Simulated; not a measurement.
CH6AlF: geometry relaxation

The run: geometry relaxation of CH6AlF. Method and program: RKS B3LYP-D4/def2-SVP.

The input holds or restrains some coordinates. It belongs to a series of runs on one base structure; here: pulled along the bonds that form and break, towards end A. Figures and captions count atoms from 1; the log counts them from 0 in places.

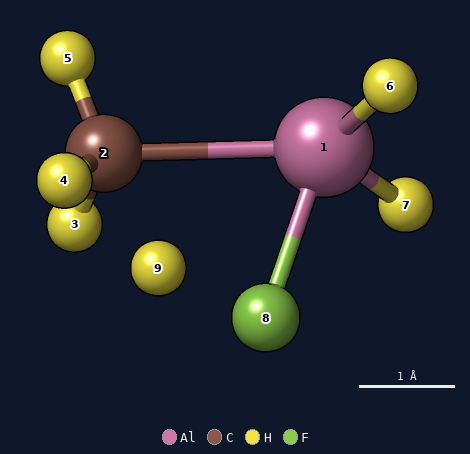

**Figure 1.** The structure as given in the input (ball-and-stick view, seen at a tilt; atoms are numbered from 1 in the order of the input). Sticks mark near contacts. Bond lengths as drawn: Al–C 2.32 Å, Al–F 1.99 Å, Al–H 1.56 Å and C–H 1.11 Å.

### Input
```yaml
crystal:
  periodic: [false, false, false]
  atoms:
    - { symbol: Al, position_ang: [0.0, 0.0, 0.0] }
    - { symbol: C, position_ang: [0.0, 0.0, 2.32] }
    - { symbol: H, position_ang: [-0.9996, -0.3092, 2.6905] }
    - { symbol: H, position_ang: [0.7676, -0.7111, 2.6905] }
    - { symbol: H, position_ang: [0.232, 1.0203, 2.6905] }
    - { symbol: H, position_ang: [1.351, 0.0, -0.78] }
    - { symbol: H, position_ang: [-1.351, 0.0, -0.78] }
    - { symbol: F, position_ang: [-0.2549, -1.8712, 0.6275] }
    - { symbol: H, position_ang: [-0.1755, -1.2885, 1.7562] }
basis:
  gaussian: { orbitals: def2-SVP }
hamiltonian:
  xc: b3lyp
  dispersion: d4
relax:
  f_tol: 0.15
  max_steps: 25
  restrain:
    - { distance: [0, 7], at: 2.89, k: 30.0 }
    - { distance: [8, 1], at: 2.31, k: 30.0 }
    - { distance: [0, 1], at: 1.97, k: 30.0 }
    - { distance: [8, 7], at: 0.92, k: 30.0 }
output:
  orbitals: {}
```

Machine: 1 thread of Arm Neoverse V1, 24 GiB of memory available, shared host.

Command:
```bash
dft run input.yaml --threads 1 --pin off --max-ram 2048MiB --backend cpu --events-out ev --progress --plain --runs-dir out
```

### Log
```
The last accepted step is kept in [file] (removed where the run ends without a failure and the disk answers)
Engine: dft, aarch64-unknown-linux-gnu
Functional definition: B3LYP
  parameter a0 = 0.2
  parameter ax = 0.72
  parameter ac = 0.81
  exchange = (1 - a0 - ax)*slater_x + ax*b88_x + a0*exact_x
  correlation = (1 - ac)*vwn_rpa_c + ac*lyp_c
805 factors; integrals over basis functions are off by at most 3.5e-4 eV
mean field evaluation 1: about -10437.3725 eV, gradient 5.0e1 eV
mean field evaluation 2: about -10433.1007 eV, gradient 6.5e1 eV
mean field evaluation 4: about -10442.9761 eV, gradient 3.7e0 eV
mean field evaluation 8: about -10443.0154 eV, gradient 1.1e-2 eV
mean field -10443.01536674 eV, -383.7737361977 hartree, gradient 2.3e-5 eV, S^2 0.000000; 0 other end points of the search recorded, 0 dependent functions left out
the calculation of the forces begins
reference -10443.01560902 eV, -383.7737451012 hartree; 17, 17 occupied and 59, 59 virtual orbitals, 805 factors
relax step   1: F+E_penalty+E_count = -10443.20222545 eV  Δ(F+E_penalty+E_count) = +0.000e0 eV  max|allowed force component| = 3.131e0 eV/Å  E_restraint = 27.80565379 eV  max|allowed force component, restraints' pulls added| = 2.928e1 eV/Å  Δτ_max = 0.0000 Å  (23 SCF iters, accepted)
  distance Al 0 - F 7 = 1.9900 Å
  distance H 8 - C 1 = 1.4174 Å
  distance Al 0 - C 1 = 2.3200 Å
  distance H 8 - F 7 = 1.2727 Å
these checks for a lower state are left out or cut short: starts, cluster_reference, orbital_swaps, neighbouring_geometries, increment
805 factors; integrals over basis functions are off by at most 6.4e-4 eV
mean field evaluation 16: about -10443.2913 eV, gradient 7.4e-1 eV
mean field -10443.29812782 eV, -383.7841274758 hartree, gradient 5.9e-5 eV, S^2 0.000000; 0 other end points of the search recorded, 0 dependent functions left out
[... from here on the field's lines of each further geometry are left out, up to the last ...]
relax step   2: F+E_penalty+E_count = -10443.48596064 eV  Δ(F+E_penalty+E_count) = -2.837e-1 eV  max|allowed force component| = 3.202e0 eV/Å  E_restraint = 13.67019048 eV  max|allowed force component, restraints' pulls added| = 2.150e1 eV/Å  Δτ_max = 0.1948 Å  (28 SCF iters, accepted)
relax step   3: F+E_penalty+E_count = -10443.53124978 eV  Δ(F+E_penalty+E_count) = -4.529e-2 eV  max|allowed force component| = 4.816e0 eV/Å  E_restraint = 4.94660951 eV  max|allowed force component, restraints' pulls added| = 1.131e1 eV/Å  Δτ_max = 0.1947 Å  (26 SCF iters, accepted)
relax step   4: F+E_penalty+E_count = -10443.57712490 eV  Δ(F+E_penalty+E_count) = -4.588e-2 eV  max|allowed force component| = 3.076e0 eV/Å  E_restraint = 0.71942597 eV  max|allowed force component, restraints' pulls added| = 5.280e0 eV/Å  Δτ_max = 0.1948 Å  (25 SCF iters, accepted)
relax step   5: F+E_penalty+E_count = -10444.03519860 eV  Δ(F+E_penalty+E_count) = -4.581e-1 eV  max|allowed force component| = 1.256e0 eV/Å  E_restraint = 0.01346677 eV  max|allowed force component, restraints' pulls added| = 1.038e0 eV/Å  Δτ_max = 0.1947 Å  (26 SCF iters, accepted)
relax step   6: F+E_penalty+E_count = -10444.15758411 eV  Δ(F+E_penalty+E_count) = -1.224e-1 eV  max|allowed force component| = 5.786e-1 eV/Å  E_restraint = 0.01163691 eV  max|allowed force component, restraints' pulls added| = 1.024e0 eV/Å  Δτ_max = 0.1949 Å  (26 SCF iters, accepted)
relax step   7: F+E_penalty+E_count = -10444.17698160 eV  Δ(F+E_penalty+E_count) = -1.940e-2 eV  max|allowed force component| = 4.666e-1 eV/Å  E_restraint = 0.00289952 eV  max|allowed force component, restraints' pulls added| = 3.611e-1 eV/Å  Δτ_max = 0.1995 Å  (26 SCF iters, accepted)
relax step   8: F+E_penalty+E_count = -10444.12311433 eV  Δ(F+E_penalty+E_count) = +5.387e-2 eV  max|allowed force component| = 1.055e0 eV/Å  E_restraint = 0.00361901 eV  max|allowed force component, restraints' pulls added| = 6.977e-1 eV/Å  Δτ_max = 0.1760 Å  (25 SCF iters, rejected (line search))
relax step   9: F+E_penalty+E_count = -10444.19022893 eV  Δ(F+E_penalty+E_count) = -1.325e-2 eV  max|allowed force component| = 4.432e-1 eV/Å  E_restraint = 0.00582305 eV  max|allowed force component, restraints' pulls added| = 6.268e-1 eV/Å  Δτ_max = 0.0855 Å  (22 SCF iters, accepted)
the calculation of the forces begins
reference -10444.01412342 eV, -383.8104398288 hartree; 17, 17 occupied and 59, 59 virtual orbitals, 805 factors
relax step  10: F+E_penalty+E_count = -10444.19233755 eV  Δ(F+E_penalty+E_count) = -2.109e-3 eV  max|allowed force component| = 3.267e-1 eV/Å  E_restraint = 0.00293040 eV  max|allowed force component, restraints' pulls added| = 1.711e-2 eV/Å  Δτ_max = 0.0505 Å  (21 SCF iters, accepted)
```

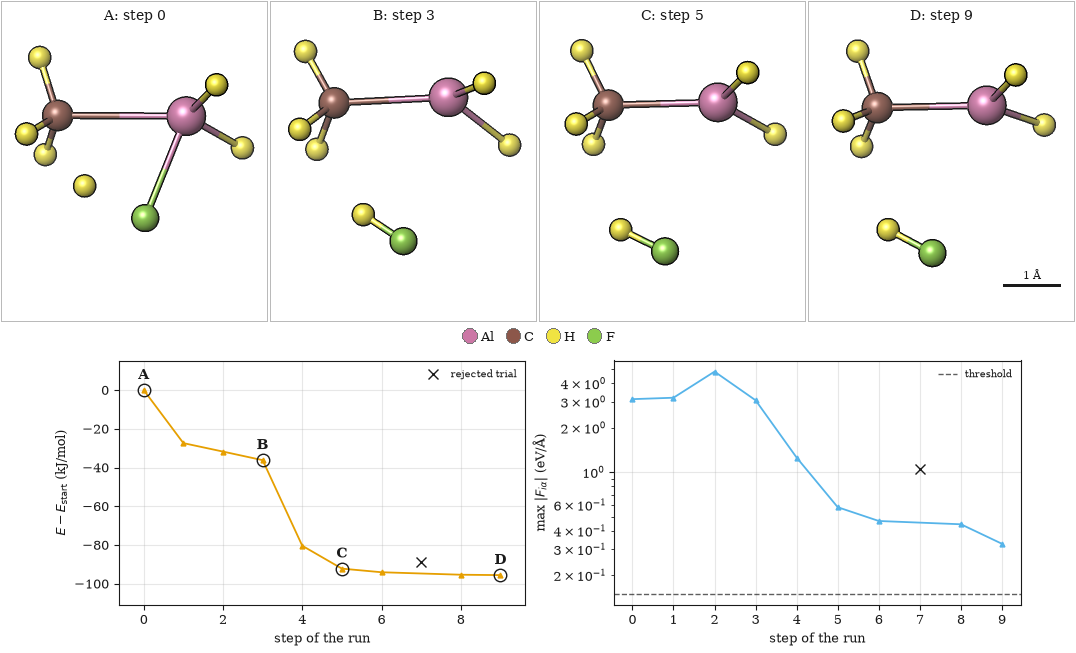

**Figure 2.** Frames of the restrained relaxation (ball-and-stick view, seen at an oblique angle) above the curves, on which the letters mark them (the first geometry is step 0 here and step 1 in the log).

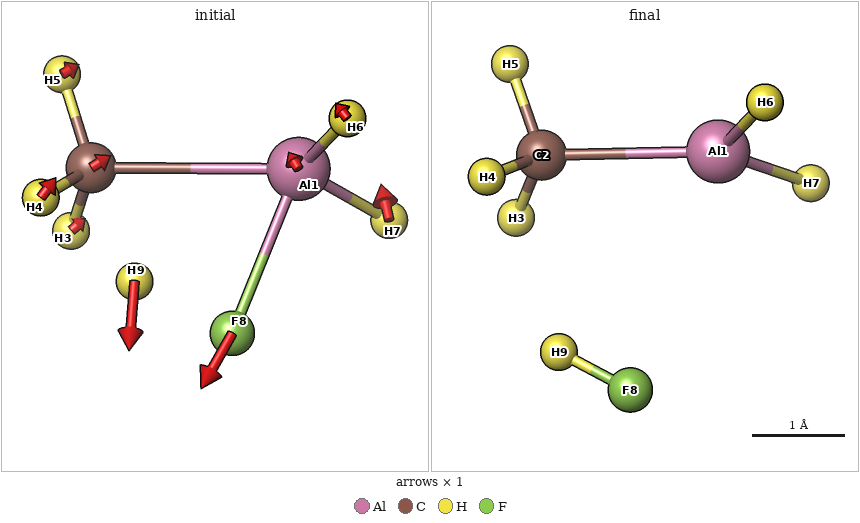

**Figure 3.** Before (left) and after (right) the restrained relaxation, at one scale (ball-and-stick view, seen at an oblique angle). The red arrows give the displacements, at true length. Over 9 geometry steps the energy falls by 95.5 kJ/mol. The largest force component goes from 3.1 to 0.33 eV/Å. The line search rejected the trial step at point 7 (counted from 0) and went back. The largest move after the best rigid fit is that of H9, 0.83 Å. Largest moves by element: H 0.83 Å, F 0.74 Å, C 0.27 Å, Al 0.25 Å. Among the contacts that change: Al1–F8 1.990 → 2.878 Å, Al1–C2 2.320 → 1.972 Å, F8–H9 1.273 → 0.927 Å, Al1–H6 1.560 → 1.586 Å. New bonds form: F8–H9 (1.27 → 0.93 Å). Bonds break: Al1–F8 (1.99 → 2.88 Å). Among the angles that change: H4–C2–H5 109.4° → 104.9°, Al1–C2–H3 109.5° → 113.3°, H3–C2–H5 109.4° → 105.6°. (Atoms are counted from 1 in the order of the input.)

```
  distance Al 0 - F 7 = 2.8784 Å
  distance H 8 - C 1 = 2.3115 Å
  distance Al 0 - C 1 = 1.9718 Å
  distance H 8 - F 7 = 0.9275 Å
805 factors; integrals over basis functions are off by at most 9.9e-4 eV
mean field -10444.01388885 eV, -383.8104312083 hartree, gradient 4.1e-5 eV, S^2 0.000000; 1 other end points of the search recorded, 0 dependent functions left out
the calculation of the forces begins
reference -10444.01412342 eV, -383.8104398288 hartree; 17, 17 occupied and 59, 59 virtual orbitals, 805 factors
Total energy: -10444.19257212 eV, -383.8169976974 hartree
Atom 0 at     0.010901     0.219673     0.140378 Å, force    -0.026633    -0.326667     0.038553 eV/Å
Atom 1 at     0.000193     0.143323     2.110637 Å, force     0.006434     0.056403     0.076783 eV/Å
Atom 2 at    -0.970793    -0.175261     2.530972 Å, force     0.012100    -0.000056    -0.001087 eV/Å
Atom 3 at     0.802197    -0.495267     2.526291 Å, force    -0.004629     0.003770    -0.004011 eV/Å
Atom 4 at     0.191808     1.148934     2.530884 Å, force    -0.011906    -0.013533    -0.002803 eV/Å
Atom 5 at     1.401085     0.187421    -0.623059 Å, force    -0.001799    -0.004097    -0.004730 eV/Å
Atom 6 at    -1.345161     0.475777    -0.640976 Å, force    -0.002359     0.001728     0.000106 eV/Å
Atom 7 at    -0.293179    -2.538350     0.905972 Å, force     0.020570     0.216226    -0.301492 eV/Å
Atom 8 at    -0.227450    -2.125950     1.734101 Å, force     0.008223     0.066227     0.198680 eV/Å
Dipole moment:     0.014057     0.086063     0.429315 e Å
```

### Trajectory as extended XYZ (Å, eV, eV/Å), 10 frames, from step=1 to step=10
```
9
Properties=species:S:1:pos:R:3:forces:R:3 step=1 energy=-10443.20223
Al    0.0000    0.0000    0.0000   -0.3959  -2.1813   1.5274
C     0.0000    0.0000    2.3200   -0.4060  -0.1355  -1.2737
H    -0.9996   -0.3092    2.6905    0.0778   0.4049   0.4584
H     0.7676   -0.7111    2.6905    0.2558   0.3580   0.6500
H     0.2320    1.0203    2.6905    0.0178  -0.4795  -0.1015
H     1.3510    0.0000   -0.7800    0.4271   0.4158   0.1170
H    -1.3510    0.0000   -0.7800   -0.3854   0.7416  -0.0272
F    -0.2549   -1.8712    0.6275    0.3379   0.9647   1.7809
H    -0.1755   -1.2885    1.7562    0.0711  -0.0888  -3.1314
9
Properties=species:S:1:pos:R:3:forces:R:3 step=2 energy=-10443.48596
Al    0.0127    0.1216    0.0488   -0.4531  -1.7474   1.2568
C     0.0105    0.0963    2.2911   -0.6699  -2.9662  -1.5583
H    -0.9874   -0.2940    2.6891    0.6937   0.8802  -0.2877
H     0.7596   -0.6892    2.6885   -0.3731   1.2076  -0.3207
H     0.2374    1.0417    2.6988    0.3632   1.3716   0.9028
H     1.3538    0.0066   -0.7766    0.2101   0.3661   0.1998
H    -1.3499    0.0102   -0.7765    0.0232   0.5960   0.2287
F    -0.2709   -2.0052    0.7062    0.3753   1.9744   2.7805
H    -0.1961   -1.4477    1.6459   -0.1695  -1.6824  -3.2018
9
Properties=species:S:1:pos:R:3:forces:R:3 step=3 energy=-10443.53125
Al    0.0260    0.2539    0.0916   -0.4918  -1.7320   0.7186
C     0.0190    0.1787    2.2533   -0.9111  -4.8160  -1.2692
H    -0.9732   -0.2796    2.6776    1.0556   1.3275  -0.7616
H     0.7490   -0.6674    2.6745   -0.6306   1.8306  -0.9066
H     0.2442    1.0717    2.7172    0.5368   2.2810   1.4993
H     1.3539    0.0103   -0.7733    0.0096   0.4657   0.3324
H    -1.3454    0.0159   -0.7710    0.3518   0.6488   0.4658
F    -0.2854   -2.1206    0.7821    0.0526  -0.0808  -0.6282
H    -0.2185   -1.6226    1.5632    0.0269   0.0752   0.5496
9
Properties=species:S:1:pos:R:3:forces:R:3 step=4 energy=-10443.57712
Al    0.0325    0.3527    0.1492   -0.3808  -1.8627  -0.2112
C     0.0221    0.2341    2.2013   -0.4109  -3.0762   0.3098
H    -0.9441   -0.2326    2.6401    0.6706   1.2285  -0.7952
H     0.7327   -0.6055    2.6296   -0.3635   1.5664  -0.9965
H     0.2554    1.1255    2.7542    0.1272   0.7469   0.5577
H     1.3474    0.0344   -0.7535   -0.1241   0.5758   0.4832
H    -1.3263    0.0454   -0.7467    0.4209   0.7070   0.5929
F    -0.3064   -2.2985    0.7933   -0.0672  -0.8560  -1.8211
H    -0.2436   -1.8151    1.5476    0.1278   0.9703   1.8804
9
Properties=species:S:1:pos:R:3:forces:R:3 step=5 energy=-10444.03520
Al    0.0238    0.2801    0.1732    0.0236  -0.7389  -0.2153
C     0.0184    0.2376    2.1573   -0.1026  -1.2558   0.6923
H    -0.9646   -0.1347    2.5696    0.4351   0.4081  -0.3537
H     0.7726   -0.5245    2.5418   -0.3585   0.6330  -0.4159
H     0.2540    1.1458    2.7325    0.0088   0.1751  -0.1454
H     1.3610    0.1331   -0.6786    0.0674   0.2290   0.2033
H    -1.3145    0.1672   -0.6665   -0.1330   0.2831   0.1206
F    -0.3180   -2.4920    0.8119    0.0664   0.2038  -0.3718
H    -0.2631   -1.9722    1.5739   -0.0073   0.0627   0.4858
9
Properties=species:S:1:pos:R:3:forces:R:3 step=6 energy=-10444.15758
Al    0.0267    0.2692    0.1416   -0.1602  -0.5786  -0.1155
C     0.0146    0.1859    2.1113   -0.0170  -0.4010   0.5415
H    -0.9743   -0.1342    2.5194    0.2543   0.1235  -0.1765
H     0.7814   -0.5387    2.4918   -0.2295   0.2760  -0.2027
H     0.2540    1.1263    2.6398   -0.0053   0.0562  -0.1192
H     1.4113    0.2319   -0.6405   -0.0435   0.1057   0.0461
H    -1.3609    0.2952   -0.6539    0.1593   0.1415   0.0879
F    -0.2859   -2.5035    0.8817    0.0446   0.4788   0.2467
H    -0.2973   -2.0918    1.7239   -0.0027  -0.2021  -0.3083
9
Properties=species:S:1:pos:R:3:forces:R:3 step=7 energy=-10444.17698
Al    0.0009    0.1806    0.1405    0.0004  -0.0073   0.0490
C    -0.0127    0.1375    2.1121    0.0029  -0.0587  -0.0274
H    -1.0038   -0.1059    2.5390    0.0997   0.0144   0.0288
H     0.7527   -0.5471    2.5243   -0.0415   0.0269   0.0737
H     0.2603    1.1400    2.4953   -0.0447  -0.0541   0.0018
H     1.3885    0.2505   -0.6225    0.0280  -0.1155   0.0004
H    -1.3448    0.4931   -0.6346   -0.0578  -0.1077  -0.0234
F    -0.2233   -2.5781    0.9261    0.0142   0.1585  -0.4666
H    -0.2482   -2.1302    1.7348   -0.0011   0.1435   0.3638
9
Properties=species:S:1:pos:R:3:forces:R:3 step=8 energy=-10444.12311 accepted=F
Al    0.0010    0.2512    0.1714   -0.0035  -1.0550  -0.0156
C    -0.0050    0.0964    2.1362   -0.0059   0.5902   0.0040
H    -0.9670   -0.1451    2.6190   -0.0151  -0.0428  -0.0618
H     0.8138   -0.4392    2.6491   -0.0071  -0.0581  -0.1780
H     0.1733    1.1661    2.3811   -0.0148  -0.0155   0.2963
H     1.3828    0.1077   -0.5930    0.0312   0.1823   0.0041
H    -1.3433    0.5001   -0.6333    0.0024   0.1584   0.0838
F    -0.2730   -2.5391    0.8198   -0.0053   0.1636  -0.1907
H    -0.2130   -2.1578    1.6649    0.0180   0.0771   0.0578
9
Properties=species:S:1:pos:R:3:forces:R:3 step=9 energy=-10444.19023
Al    0.0089    0.2114    0.1450   -0.0516  -0.3191   0.0183
C    -0.0064    0.1415    2.1156    0.0096   0.1387  -0.0291
H    -0.9843   -0.1283    2.5439   -0.0829  -0.0430   0.0245
H     0.7698   -0.5152    2.5419    0.0907  -0.0693   0.0530
H     0.2269    1.1470    2.5133    0.0062   0.0074   0.0170
H     1.4012    0.2101   -0.6174   -0.0092  -0.0171   0.0110
H    -1.3500    0.4521   -0.6366    0.0034   0.0023  -0.0023
F    -0.2967   -2.5520    0.8909    0.0757   0.4432   0.1135
H    -0.1999   -2.1262    1.7187   -0.0419  -0.1432  -0.2058
9
Properties=species:S:1:pos:R:3:forces:R:3 step=10 energy=-10444.19234
Al    0.0109    0.2197    0.1404   -0.0266  -0.3267   0.0386
C     0.0002    0.1433    2.1106    0.0064   0.0564   0.0768
H    -0.9708   -0.1753    2.5310    0.0121  -0.0001  -0.0011
H     0.8022   -0.4953    2.5263   -0.0046   0.0038  -0.0040
H     0.1918    1.1489    2.5309   -0.0119  -0.0135  -0.0028
H     1.4011    0.1874   -0.6231   -0.0018  -0.0041  -0.0047
H    -1.3452    0.4758   -0.6410   -0.0024   0.0017   0.0001
F    -0.2932   -2.5383    0.9060    0.0206   0.2162  -0.3015
H    -0.2275   -2.1260    1.7341    0.0082   0.0662   0.1987
```

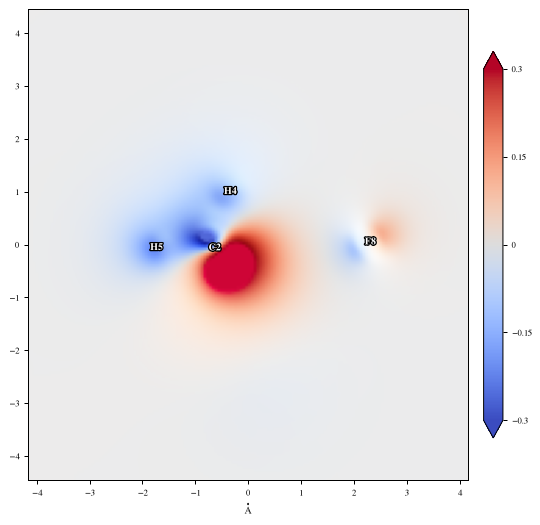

**Figure 4.** The HOMO on the plane of atoms H4, C2 and H5 (values in Å⁻³ᐟ²; the overall sign is arbitrary). Its weight (Hirshfeld) is mainly on C2 (45 %), Al1 (25 %) and H6 (10 %). Its energy is −7.97 eV.

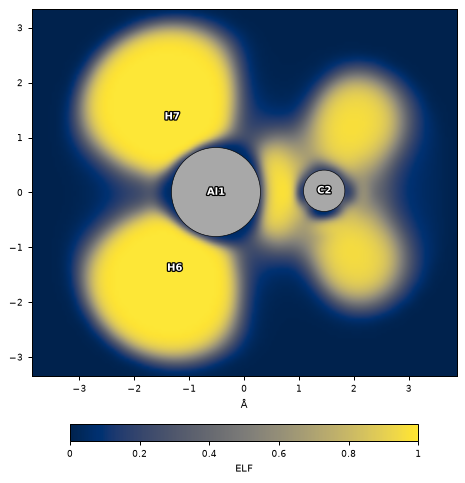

**Figure 5.** Electron localisation function on the plane of atoms C2, Al1 and H7. Grey discs, where drawn, cover atomic cores. Atoms in the plane: Al, C and H. C–Al (1.97 Å): the ELF peaks at about 1 in the valence shell of C, 0.7 Å from its nucleus, and is about 0.85 at the midpoint. Al–H (1.59 Å): the ELF climbs to about 1 towards the hydrogen, as it does in any bond to H.

### Key numbers

| quantity | value |
| --- | --- |
| outcome | converged under the restraints of the input |
| total energy | −10444.1926 eV |
| mean-field energy | −10444.0141 eV |
| largest force (length of the vector) at the end, held atoms and coordinates included | 0.372 eV/Å |
| wall time | 28 s |
| peak memory | 0.14 GiB |
